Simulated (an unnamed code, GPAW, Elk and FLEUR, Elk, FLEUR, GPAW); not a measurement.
# Cross-check of the magnetic orders of Fe

Aim: run the same typed orders of Fe in the unnamed code, GPAW, Elk and FLEUR, with one cell, functional, mesh and smearing, and see how far moments and energies hang on the program.

Main program and level: unnamed code, GPAW, Elk and FLEUR; PBE, collinear spins, no spin–orbit coupling, Fermi–Dirac smearing of 0.05 eV.

The database entry behind the starting cell differs from later determinations by our own check (an axis about 0.7 % long against later determinations), so it need not match the best structure at ambient conditions.

## 1. Set-up

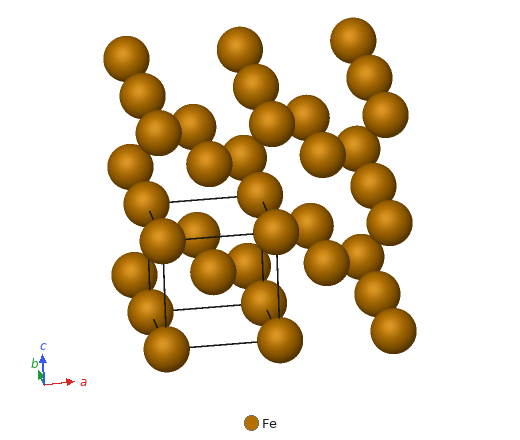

The starting structure, seen slightly off an axis (iron orange). 2×2×2 cells are drawn. This picture shows the conventional cell, with its axes. Some periodic images of atoms are drawn too.

## 2. Parallel start in the unnamed code

Plane waves with its own PAW files (soft_1), which freeze the core. Its search for a lower state at the end was switched off for all its runs here.

Contents of input.yaml:

```yaml
crystal:
  lattice:
    - [-1.443, 1.443, 1.443]
    - [1.443, -1.443, 1.443]
    - [1.443, 1.443, -1.443]
  atoms:
    - { symbol: Fe, position: [0.0, 0.0, 0.0], spin: 2.8 }
magnetization:
  spin_polarized: true
kpoints:
  mp_grid: { grid: [14, 14, 14] }
hamiltonian:
  xc: pbe
  pseudopotentials: { kind: paw, paw: { folder: soft_1 } }
scf:
  occupations: { method: fermi_dirac, width: 0.05 }
  lower_state_search: "off"
checkpoint:
  write: ground.run
  compress: false
  write_wavefunctions: false
  write_every: 100000
```

On the command line:

```console
$ dft run input.yaml --threads 4 --pin off --max-ram 8192MiB --backend cpu --events-out ev --progress --plain --runs-dir out
```

Numbers of over 12 decimals in the logs are rounded to 6 here.

Output:

```text
Engine: dft, x86_64-unknown-linux-gnu
Pseudopotentials: kind: paw
Pseudopotential: Fe, paw, valence charge 16, recommended cutoff 420 eV (normal), soft_1/Fe.paw
Functional definition: PBE
  parameter kappa = 0.804
  parameter beta = 0.066725
  exchange = pbe_x(kappa = kappa, mu = beta*pi^2/3)
  correlation = pbe_c(beta = beta)
Crystal: 1 atoms, lattice volume = 12.019 Å³
Basis set: ecut = 420 eV, 225 PW (Γ)
Bands: 14, of which v1, the nominal top of the filled ones, is band 8 counted from 1 (7 counted from 0)
Symmetry: 48 space group operations
Space group: Im-3m (ITA 229), of the structure as read, at distance tolerance 2.3e-5 Å
Magnetic group: BNS 229.140 (UNI 1642), of the structure as read, at distance tolerance 2.3e-5 Å
k-points: 104 of 2744
Non-local potential: Fe, projectors of the file, l = 0: 3, l = 1: 2, l = 2: 3, l = 3: 1
PAW form: soft (Blöchl's): semilocal exchange-correlation on the pseudo side does not see the compensation charge
PAW one-centre angular grid: Fe, 590 points (default); XC on 64 Gauss nodes
Initial density: superposition of atomic densities (chi_scale 0.1, normalization cell)
Starting moments: Σ|m| = 2.8 μB on 1 of 1 site
Initial wavefunctions: pseudopotential atomic-orbital guess
Functional: x = pbe(κ = 0.804, μ = 0.219515), c = pbe(β = 0.066725)
iter 1 solved again at ethr=1.18e-3 eV; its pass at ethr=3.10e-3 eV (dr2=1.90e-1 eV) is discarded
SCF iter   1: F=—  HF=-4480.301795 eV  |F-HF|=—  |Δ(HF+E_count)|=         —  Δρ=4.77e-2 (↑4.77e-2 ↓2.90e-2)  dr2=1.90e-1  dr2_m=1.05e-1  M=2.403 μB ∫|m|=2.423 μB  β_m=0.30  ethr=1.18e-3  ⟨swp⟩=1.0  Hψ=18474  notcnv=0
[...]
SCF iter  12: F=—  HF=-4480.470969 eV  |F-HF|=—  |Δ(HF+E_count)|=   4.48e-5  Δρ=4.32e-4 (↑4.32e-4 ↓2.54e-4)  dr2=2.74e-6  dr2_m=1.29e-5  M=2.255 μB ∫|m|=2.380 μB  β_m=0.88  ethr=5.99e-8  ⟨swp⟩=2.0  Hψ=4403  notcnv=0  defer=98
SCF iter  13: F=—  HF=-4480.470978 eV  |F-HF|=—  |Δ(HF+E_count)|=   8.40e-6  Δρ=7.41e-5 (↑7.41e-5 ↓5.26e-5)  dr2=1.20e-7  dr2_m=4.05e-7  M=2.253 μB ∫|m|=2.377 μB  β_m=0.94  ethr=1.71e-8  ⟨swp⟩=2.3  Hψ=3897  notcnv=0  defer=98
SCF iter  14: F=-4480.470978 eV  HF=-4480.470978 eV  |F-HF|=8.36e-10  |Δ(HF+E_count)|=   6.45e-7  Δρ=3.86e-6 (↑3.86e-6 ↓3.00e-6)  dr2=1.78e-9  dr2_m=7.02e-10  M=2.254 μB ∫|m|=2.377 μB  ethr=6.25e-10  ⟨swp⟩=2.8  Hψ=5699  notcnv=0
SCF 1 converged in 14 iterations: F = -4480.470978 eV  dr2 = 1.78e-9
[...]
SCF converged after 14 iterations
Magnetization: 2.2536 μB (9.1268 up, 6.8732 down)
Absolute magnetization: 2.3773 μB (∫|ρ↑−ρ↓|, with the PAW one-centre terms)
Spin contamination: 0.0415 ħ² per cell (⟨S²⟩ above its minimum at these occupations)
Per-site moments (μB) at R_I (Å): [(2.305850, 1.030982)]
Free energy (F): -4480.470978 eV
Harris-Foulkes:  -4480.470978 eV  (|F-HF|=8.36e-10)
Internal energy: -4480.462969 eV  (E = F + TS)
E sigma→0 (E₀):  -4480.466974 eV
Entropy (-TS):   -0.008009 eV (-8.009 meV/atom)
Fermi energy:    17.135273 eV
--- Per-component energies (eV) ---
  E_band       = -231.588572
  E_kinetic    = 329.140719
  E_local      = -2182.027637  (includes V_loc(G=0)·N_el)
  E_nonlocal   = 289.456901
  E_hartree    = 899.128268
  E_xc         = -110.164149
  E_vxc        = -141.477531  (∫ρ·V_xc dr)
  E_paw        = -1381.786073  (= ΣΔE_a)
  E_vpaw       = -324.939038  (= ΣTr[D̂ρ^β])
  E_aug_tail   = -0.001036  (compensation charges beyond the density's cutoff)
  E_ewald      = -2324.209962
  E_smearing   = -0.008009  (= −TS)
  E_closure    = 0.000000  (closes the sum)
  Σ components = -4480.470978   (vs F -4480.470978, Δ=0.00e0)
```

The job ended after 1.7 s (4 threads of Intel Xeon at 2.70GHz, shared host; peak memory 0.27 GiB).

Site moment by atom:

```
atom  site moment (μB)
 Fe1              2.31
```

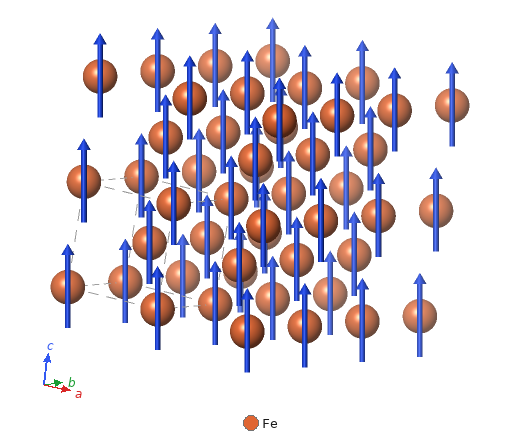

Site moment as arrows, the longest 2.31 μB. Up and down stand for the sign. Arrows give size and sign along the axis of quantisation, drawn up and down the page. 2×3×2 conventional cells are drawn. Some periodic images of atoms are drawn too.

The run ends ferromagnetic, with a net moment of 2.25 μB a cell.

## 3. Parallel start in GPAW

Plane waves with the program's own PAW setups, which fix its choice of frozen core and projectors.

Contents of order1.py:

```python
import json
import numpy as np
from ase import Atoms
from ase.parallel import paropen, parprint
from gpaw import GPAW

atoms = Atoms(['Fe'],
    cell=[[-1.443, 1.443, 1.443],
         [1.443, -1.443, 1.443],
         [1.443, 1.443, -1.443]],
    scaled_positions=[[0.0, 0.0, 0.0]],
    pbc=True,
    magmoms=[2.8])
atoms.calc = GPAW(mode={'name': 'pw', 'ecut': 550},
    xc='PBE',
    kpts={'size': (14, 14, 14), 'gamma': True},
    occupations={'name': 'fermi-dirac', 'width': 0.05},
    convergence={'density': 1e-05, 'energy': 1e-05},
    maxiter=200,
    symmetry={'tolerance': 1e-4},
    txt='order1.txt')
e = atoms.get_potential_energy(force_consistent=True)
res = {'free_energy': e, 'energy_sigma0': atoms.get_potential_energy(), 'fermi_energy': atoms.calc.get_fermi_level()}
res['moments'] = atoms.get_magnetic_moments().tolist()
res['total'] = atoms.get_magnetic_moment()
parprint('site moments (muB):', np.round(res['moments'], 3))
parprint(f"total moment: {res['total']:.3f} muB")
parprint(f'free energy: {e:.6f} eV')
atoms.calc.write('order1.gpw')
n = atoms.calc.get_pseudo_density()
up, down = (atoms.calc.get_pseudo_density(spin=i) for i in (0, 1))
np.savez('grids.npz', density=n, spin=up - down)
with paropen('results.json', 'w') as f:
    json.dump(res, f)
```

On the command line:

```console
$ OMP_NUM_THREADS=1 mpirun -n 4 gpaw python order1.py > order1.log
```

Output:

```text
site moments (muB): [2.288]
total moment: 2.249 muB
free energy: -9.016489 eV

--- order1.txt ---
Input parameters:
  mode=PW(ecut=550),
  convergence={'density': 1e-05, 'energy': 1e-05},
  kpts=MonkhorstPack(size=(14, 14, 14), gamma=True),
  maxiter=200,
  occupations=Occupations(name='fermi-dirac', width=0.05),
  symmetry=Symmetry(tolerance=0.0001),
  xc=XC(name='PBE')

Diagonalizing LCAO Hamiltonian
Converting LCAO to pw mode

       Fe

Atoms  # Å, Bohr magnetons
|   | symbol |        x |        y |        z |    initial magnetic moments |
|---|--------|----------|----------|----------|-----------------------------|
| 0 |     Fe | 0.000000 | 0.000000 | 0.000000 | ( 0.0000,  0.0000,  2.8000) |

Number of symmetries: 48

BZ-sampling:
  Number of BZ points: 2744
  Number of IBZ points: 104

  Monkhorst-Pack size: [14, 14, 14]
  Monkhorst-Pack shift: [0.035714, 0.035714, 0.035714]

Plane wave coefficients: 370
Cutoff: 550.0 eV

Spin-components: 2 (collinear spins)
Bands:           9
Projectors:      6
Spin-degeneracy: 1
Datatype:        complex128

Parallelization:
  kpt:    4
  domain: 1
  band:   1

Density:
  Valence electrons: 8.0
  Components: 2
  Grid points: [14 14 14]
  Charge: 0.0  # |e|

Potential:
  Grid points: [14 14 14]

[... setups left out ...]
Reference energy: -34619.454600  # eV

convergence criteria:
- Maximum integral of absolute [dens]ity change: 1e-05 electrons / valence electron
- Maximum [total energy] change in last 3 cyles: 1e-05 eV / valence electron
- Maximum integral of absolute [eigenst]ate change: 4e-08 eV^2 / valence electron
maximum number of iterations: 200

SCF iterations
[...]
|iter:   7|   -9.012196 | -3.92 | -2.16 |  +2.2614|
|iter:   8|   -9.012357 | -4.80 | -2.64 |  +2.2361|
|iter:   9|   -9.012417 | -4.99 | -2.77 |  +2.2497|
|iter:  10|   -9.012425c| -6.67 | -3.75 |  +2.2483|
|iter:  11|   -9.012422c| -7.73c| -4.12 |  +2.2488|
|iter:  12|   -9.012422c| -8.46c| -5.14c|  +2.2487|

Converged in 12 steps
Energy contributions relative to reference atoms: (reference = -34619.454600)

Energy contributions:
  Kinetic:           5.616566
  Coulomb:          -4.807466
  Zero:              0.064117
  External:          0.000000
  Xc:               -9.881573
  Entropy:          -0.008134
  Spinorbit:         0.000000
  ----------------------------
  Free energy:      -9.016489
  Extrapolated:     -9.012422

dipole moment: (-3.532963, -3.532963, -3.532963)  # |e|*Ang

Total magnetic moment: (0.000000, 0.000000, 2.248707)

Local magnetic moments
|        x |        y |        z |
|----------|----------|----------|
| 0.000000 | 0.000000 | 2.288212 |  # Fe   0

Fermi level: 9.294
Eigenvalues  # (at kpt = [0.000, 0.000, 0.000])
| band index |      eig [eV] | occ [0-1] |      eig [eV] | occ [0-1] |
|------------|---------------|-----------|---------------|-----------|
|          0 |         1.116 |     1.000 |         1.259 |     1.000 |
|          1 |         7.139 |     1.000 |         9.113 |     0.974 |
|          2 |         7.139 |     1.000 |         9.113 |     0.974 |
|          3 |         7.139 |     1.000 |         9.113 |     0.974 |
|          4 |         8.242 |     1.000 |        11.057 |     0.000 |
|          5 |         8.242 |     1.000 |        11.057 |     0.000 |
|          6 |        34.903 |     0.000 |        38.531 |     0.000 |
|          7 |        38.338 |     0.000 |        38.531 |     0.000 |
|          8 |        38.338 |     0.000 |        40.921 |     0.000 |

No gap
No difference between direct/indirect transitions
```

The run ends ferromagnetic, with a net moment of 2.25 μB a cell, -0.005 μB from the unnamed code.

## 4. Elk: the parallel start

An all-electron run has no pseudopotential and relaxes the core; its errors come from the basis and the angular cutoffs instead.

Contents of elk.in:

```
tasks
  0
  33
  73

xctype
  20

rgkmax
  7.0

nempty
  12

swidth
  0.001837

reducebf
  0.5

epsengy
  1e-05

maxscl
  100

lmaxi
  3

spinpol
  .true.

sppath
  './'

avec
  -2.72687479783 2.72687479783 2.72687479783
  2.72687479783 -2.72687479783 2.72687479783
  2.72687479783 2.72687479783 -2.72687479783

atoms
  1
  'Fe.in'
  1
  0.0000000000 0.0000000000 0.0000000000   0.000000 0.000000 -0.140000

ngridk
  14 14 14

plot3d
  0 0 0
  1 0 0
  0 1 0
  0 0 1
  13 13 13
```

On the command line:

```console
$ OMP_NUM_THREADS=2 elk
```

Output:

```text
┌─────────────────────────┐
│ Elk code version 11.2.3 │
└─────────────────────────┘

All units are atomic (Hartree, Bohr, etc.)

┌─────────────────────────────────────────────────┐
│ Ground-state run starting from atomic densities │
└─────────────────────────────────────────────────┘

Lattice vectors :
  -2.726874798       2.726874798       2.726874798
   2.726874798      -2.726874798       2.726874798
   2.726874798       2.726874798      -2.726874798

Species : 1 (Fe)
 muffin-tin radius :    2.336542848
 atomic positions (lattice), magnetic fields (Cartesian) :
  1 :   0.00000000  0.00000000  0.00000000    0.00000000  0.00000000 -0.14000000

Total number of atoms per unit cell :    1
Total muffin-tin volume :    53.43303687
 ratio of muffin-tin to unit cell volume :   0.6588010343

Spin treatment :
 spin-polarised
 global magnetic field (Cartesian) :    0.000000000       0.000000000       0.000000000
 collinear magnetisation in z-direction

Number of Bravais lattice symmetries :   48
Number of crystal symmetries         :   48
Crystal has inversion symmetry
Real symmetric eigensolver will be used

k-point grid :     14    14    14
k-point offset :    0.000000000       0.000000000       0.000000000
k-point set is reduced with full crystal symmetry group
Total number of k-points :      104

Muffin-tin radius times maximum |G+k| :    7.000000000
 using average radius
Maximum |G+k| for APW functions       :    2.995879150
Maximum (1/2)|G+k|²                   :    4.487645939
Maximum |G| for potential and density :    12.00000000
Constant for pseudocharge density :    7
 order of it for each species :   14
 order of it for pair densities of each species (exact exchange by exxq0 0: 14) :   10
Radial integration step length :    1

[...]
┌──────────────────────────────┐
│ Self-consistent loop started │
└──────────────────────────────┘

[... earlier loops left out ...]

┌──────────────────┐
│ Loop number : 18 │
└──────────────────┘

Energies :
 Fermi                       :     0.292833
 sum of occupied eigenvalues :     -736.81956412928
 electron kinetic            :      1290.0052728505
 core electron kinetic       :      1149.7593694436
 Coulomb                     :     -2506.8699335573
 Coulomb potential           :     -1954.2197705605
 nuclear-nuclear             :     -225.54407463171
 electron-nuclear            :     -2617.4146963967
 Hartree                     :      336.08883747104
 Madelung                    :     -1529.7600482771
 xc potential                :     -72.490965522747
 xc effective B-field        :    -0.114101
 external B-field            :      0.000000
 exchange                    :     -54.728433640307
 correlation                 :     -1.206188
 electron entropic           :    -0.29170175663973E-03
 total energy                :     -1272.7995737341
 (external B-field energy excluded from total)

Density of states at Fermi energy :    25.53000568
 (states/Hartree/unit cell)

Estimated indirect band gap :   0.5518215935E-03
 from k-point 81 to k-point 93
Estimated direct band gap   :   0.6251886543E-02
 at k-point 82

Charges :
 core                        :    10.00000000
 valence                     :    16.00000000
 interstitial                :    1.043353381
 muffin-tins (core leakage)
  species : 1 (Fe)
   atom 1                    :    24.95664662     ( -0.2242658308E-06)
 total in muffin-tins        :    24.95664662
 total calculated charge     :    26.00010971
 total charge                :    26.00000000
 error                       :   0.1097109264E-03

Moments :
 interstitial                :  -0.4602712005E-01
 muffin-tins
  species : 1 (Fe)
   atom 1                    :    2.304482863
 total in muffin-tins        :    2.304482863
 total moment                :    2.258455743

┌──────────────────────────────┐
│ Self-consistent loop stopped │
└──────────────────────────────┘

Wrote STATE.OUT
```

The run ends ferromagnetic, with a net moment of 2.26 μB a cell, +0.005 μB from the unnamed code.

[end of part 1 of 2]

[Logs and program files are shortened in this print: banners, set-up blocks, solver, clock and traceback lines can be left out without a mark of their own.]

[Logs are printed without paths, hosts, clocks, repeated set-up lines and the standing remarks that a program may print on its own settings, such as how far it seeks lower states.]

[Hosts, paths, dates, database ids (printed as entryN), source tags and the programs' standing remarks are cut or masked in the printed files.]

[Where a cell is said to come from a database of computed structures, the database is the Materials Project.]
